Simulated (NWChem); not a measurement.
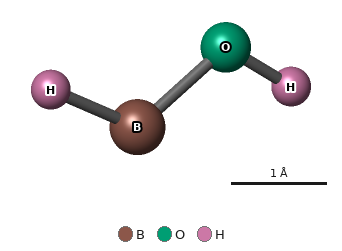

Figure 1. The structure (ball-and-stick view, seen at a tilt).

**Single-point calculation, with input and output: BH2O (part 1 of 2)**

The run: single-point calculation of BH2O, multiplicity 4, SMILES [BH]O. Method and program: B3LYP/cc-pVTZ, UKS (NWChem 7.3.0).

The geometry is that of the parent species in another charge or spin state. The geometry comes from this level: PBE0-D4/def2-TZVP.

The program's output:
```
Northwest Computational Chemistry Package (NWChem) 7.3.0
             --------------------------------------------------------

           Job information
           ---------------

    nwchem branch   = 7.3.0
    use scalapack   = T
    input           = test.nw
    prefix          = test.
    data base       = ./test.db
    status          = startup
    nproc           =        1

           Memory information
           ------------------

    heap     =     28835838 doubles =      220.0 Mbytes
    stack    =    115343355 doubles =      880.0 Mbytes
    global   =    144179200 doubles =     1100.0 Mbytes (distinct from heap & stack)
    total    =    288358393 doubles =     2200.0 Mbytes
    verify   = yes
    hardfail = no

           Directory information
           ---------------------

  0 permanent = .
  0 scratch   = .

                                NWChem Input Module
                                -------------------

                                    BH2O energy
                                    -----------

                             Geometry "geometry" -> ""
                             -------------------------

 Output coordinates in a.u. (scale by  1.000000000 to convert to a.u.)

  No.       Tag          Charge          X              Y              Z
 ---- ---------------- ---------- -------------- -------------- --------------
    1 B                    5.0000    -0.01152733    -0.91746203     0.73378065
    2 O                    8.0000     0.22620022     1.02895587    -0.84773114
    3 H                    1.0000    -2.01104654    -1.95095325     1.02101903
    4 H                    1.0000     1.90125345     1.72569790    -0.94542998

      Atomic Mass
      -----------

      B                 11.009310
      O                 15.994910
      H                  1.007825

 Effective nuclear repulsion energy (a.u.)      25.9416965059

            Nuclear Dipole moment (a.u.)
            ----------------------------
        X                 Y               Z
 ---------------- ---------------- ----------------
     1.6421720200     3.4190814600    -3.0373568200

            XYZ format geometry
            -------------------
     4
 geometry
 B                    -0.00610000    -0.48550003     0.38830003
 O                     0.11970001     0.54450004    -0.44860003
 H                    -1.06420008    -1.03240007     0.54030004
 H                     1.00610007     0.91320007    -0.50030004

 ==============================================================================
                                internuclear distances
 ------------------------------------------------------------------------------
       center one      |      center two      | atomic units |       a.u.
 ------------------------------------------------------------------------------
    2 O                |   1 B                |     2.51917  |     2.51917
    3 H                |   1 B                |     2.26907  |     2.26907
    4 H                |   2 O                |     1.81681  |     1.81681
 ------------------------------------------------------------------------------
                         number of included internuclear distances:          3
 ==============================================================================

 ==============================================================================
                                 internuclear angles
 ------------------------------------------------------------------------------
        center 1       |       center 2       |       center 3       |  degrees
 ------------------------------------------------------------------------------
    2 O                |   1 B                |   3 H                |   120.97
    1 B                |   2 O                |   4 H                |   114.65
 ------------------------------------------------------------------------------
                            number of included internuclear angles:          2
 ==============================================================================

 Summary of "ao basis" -> "" (spherical)
 ------------------------------------------------------------------------------
       Tag                 Description            Shells   Functions and Types
 ---------------- ------------------------------  ------  ---------------------
 *                          cc-pVTZ                   on all atoms

                                 NWChem DFT Module
                                 -----------------

                                    BH2O energy

                      Basis "ao basis" -> "ao basis" (spherical)
                      -----
  [basis functions not shown]

 Summary of "ao basis" -> "ao basis" (spherical)
 ------------------------------------------------------------------------------
       Tag                 Description            Shells   Functions and Types
 ---------------- ------------------------------  ------  ---------------------
 B                          cc-pVTZ                 10       30   4s3p2d1f
 O                          cc-pVTZ                 10       30   4s3p2d1f
 H                          cc-pVTZ                  6       14   3s2p1d

  Caching 1-el integrals
   Time after variat. SCF:      0.2

     ---------------------------------------------
      Total Density - Mulliken Population Analysis
     ---------------------------------------------

    Atom       Charge   Shell Charges
 -----------   ------   -------------------------------------------------------
    1 B    5     5.51   1.96  0.16  0.79  0.47  0.45  0.82  0.75  0.04  0.05  0.02
    2 O    8     8.24   1.95  0.24  1.03  0.45  1.30  2.21  1.04  0.00  0.01  0.00
    3 H    1     0.65   0.16  0.30  0.17  0.00  0.02  0.00
    4 H    1     0.60   0.19  0.28  0.06  0.02  0.04  0.01

     --------------------------------------------
      Spin Density - Mulliken Population Analysis
     --------------------------------------------

    Atom       Charge   Shell Charges
 -----------   ------   -------------------------------------------------------
    1 B    5     2.15  -0.00  0.02  0.14  0.30  0.35  0.64  0.69  0.01  0.01  0.00
    2 O    8     0.36  -0.00  0.00  0.00 -0.02  0.16  0.23 -0.02  0.00  0.01  0.00
    3 H    1     0.46   0.11  0.22  0.11  0.00  0.02  0.00
    4 H    1     0.02   0.01  0.01  0.01  0.00  0.00  0.00
   Time prior to 1st pass:      0.2

           Memory utilization after 1st SCF pass:
           Heap Space remaining (MW):        0.00                  80
          Stack Space remaining (MW):      115.34           115342476

   convergence    iter        energy       DeltaE   RMS-Dens  Diis-err    time
 ---------------- ----- ----------------- --------- --------- ---------  ------
 d= 0,ls=0.0,diis     1   -100.9193761841 -1.27D+02  6.81D-03  1.30D-01     2.8
                                                     3.44D-03  7.35D-02
 d= 0,ls=0.5,diis     2   -100.9240056093 -4.63D-03  1.03D-03  1.07D-01     5.3
                                                     9.35D-04  9.21D-02
 d= 0,ls=0.5,diis     3   -100.9692242807 -4.52D-02  5.62D-04  6.28D-03     7.9
                                                     5.11D-04  7.72D-03
 d= 0,ls=0.5,diis     4   -100.9757463027 -6.52D-03  2.26D-04  2.83D-04    10.4
                                                     2.79D-04  1.46D-03
 d= 0,ls=0.5,diis     5   -100.9774700859 -1.72D-03  1.70D-04  2.57D-04    13.0
                                                     2.09D-04  6.52D-04
  Resetting Diis
 d= 0,ls=0.5,diis     6   -100.9785798063 -1.11D-03  1.52D-04  1.33D-04    15.6
                                                     1.86D-04  4.65D-04
 d= 0,ls=0.5,diis     7   -100.9794939760 -9.14D-04  7.01D-05  4.85D-05    18.2
                                                     1.59D-04  3.94D-04
 d= 0,ls=0.5,diis     8   -100.9801705767 -6.77D-04  6.12D-05  1.67D-04    20.7
                                                     1.36D-04  3.11D-04
 d= 0,ls=0.5,diis     9   -100.9806914242 -5.21D-04  4.60D-05  3.09D-04    23.3
                                                     1.19D-04  2.95D-04
 d= 0,ls=0.5,diis    10   -100.9810680193 -3.77D-04  1.15D-04  5.72D-04    25.9
                                                     1.20D-04  3.55D-04
 d= 0,ls=0.5,diis    11   -100.9815894169 -5.21D-04  2.85D-04  4.24D-04    28.5
                                                     1.71D-04  3.37D-04
 d= 0,ls=0.5,diis    12   -100.9823242386 -7.35D-04  2.32D-04  7.06D-05    31.1
                                                     1.58D-04  3.28D-04
 d= 0,ls=0.5,diis    13   -100.9827946904 -4.70D-04  2.70D-04  3.12D-04    33.7
                                                     1.92D-04  5.45D-04
 d= 0,ls=0.5,diis    14   -100.9832206237 -4.26D-04  2.14D-04  9.39D-04    36.3
                                                     1.88D-04  9.80D-04
 d= 0,ls=0.5,diis    15   -100.9837613570 -5.41D-04  1.50D-04  1.16D-03    38.9
                                                     1.73D-04  1.14D-03
 d= 0,ls=0.5,diis    16   -100.9844174825 -6.56D-04  1.13D-04  1.00D-03    41.5
                                                     1.41D-04  1.03D-03
 d= 0,ls=0.5,diis    17   -100.9849181523 -5.01D-04  7.01D-05  9.99D-04    44.1
                                                     1.20D-04  1.03D-03
 d= 0,ls=0.5,diis    18   -100.9854076615 -4.90D-04  4.72D-05  8.68D-04    46.7
                                                     9.51D-05  9.23D-04
 d= 0,ls=0.5,diis    19   -100.9857669499 -3.59D-04  2.00D-04  8.56D-04    49.3
                                                     1.05D-04  8.96D-04
 d= 0,ls=0.5,diis    20   -100.9864032251 -6.36D-04  1.75D-04  8.03D-05    51.9
                                                     7.40D-05  2.91D-04
 d= 0,ls=0.5,diis    21   -100.9864344016 -3.12D-05  1.04D-04  5.54D-04    54.5
                                                     6.10D-05  4.84D-04
 d= 0,ls=0.5,diis    22   -100.9865128952 -7.85D-05  6.00D-05  8.38D-04    57.0
                                                     7.25D-05  6.71D-04
 d= 0,ls=0.5,diis    23   -100.9868569902 -3.44D-04  4.44D-05  5.94D-04    59.6
                                                     7.32D-05  5.79D-04
 d= 0,ls=0.5,diis    24   -100.9872194178 -3.62D-04  6.87D-05  3.85D-04    62.2
                                                     7.65D-05  4.78D-04
 d= 0,ls=0.5,diis    25   -100.9875960263 -3.77D-04  2.01D-05  1.79D-04    64.8
                                                     4.47D-05  3.62D-04
 d= 0,ls=0.5,diis    26   -100.9877468964 -1.51D-04  9.09D-05  2.77D-04    67.4
                                                     5.40D-05  3.92D-04
 d= 0,ls=0.5,diis    27   -100.9879773957 -2.30D-04  5.34D-05  1.79D-04    69.9
                                                     2.92D-05  3.36D-04
 d= 0,ls=0.5,diis    28   -100.9880684010 -9.10D-05  3.70D-05  2.46D-04    72.5
                                                     1.65D-05  3.53D-04
 d= 0,ls=0.5,diis    29   -100.9880733073 -4.91D-06  1.57D-05  3.29D-04    75.1
                                                     3.77D-05  3.69D-04
 d= 0,ls=0.5,diis    30   -100.9882392147 -1.66D-04  1.29D-05  2.39D-04    77.8
                                                     4.71D-05  3.57D-04
 d= 0,ls=0.5,diis    31   -100.9884381494 -1.99D-04  3.60D-05  2.03D-04    80.4
                                                     3.87D-05  3.54D-04
```

Run time: the NWChem run behind this (4 atoms in its input) took 4.3 min of wall time on one thread of Intel Xeon Platinum 8488C (Sapphire Rapids). Command: `nwchem test.nw > test.out`. The host was shared with other jobs, which can slow a run.
